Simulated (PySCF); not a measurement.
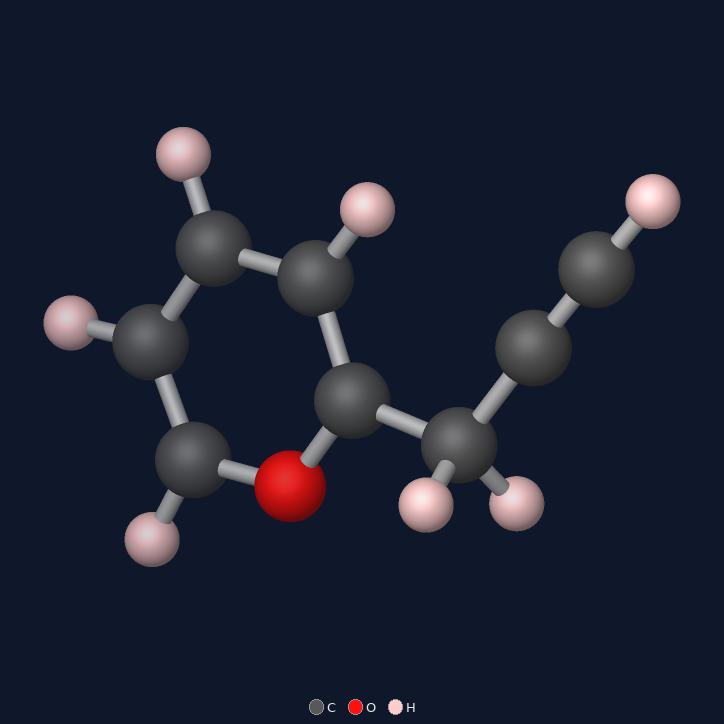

State: charge +1, singlet. The geometry was computed by an optimisation with GFN2-xTB. No frequency run is at hand to confirm it as a minimum. Properties computed with PBE0/def2-SVPD, gas phase (PySCF 2.14.0). Excitations: vertical, linear response.

### Give the LUMO energy (Kohn–Sham orbital) at this level.

−7.66 eV.

### What is the brightest of the 6 lowest singlets?

5.11 eV.

### Give the lowest vertical singlet excitation at this level.

3.26 eV.

### What is the HOMO energy (Kohn–Sham orbital)?

−11.81 eV.

Time and hardware: the TDDFT PBE0/def2-SVPD run behind this (16 atoms in its input) took 48 s on one thread of Intel Xeon Platinum 8375C, with a peak memory of 0.93 GiB. The host was shared, so the time is rough.
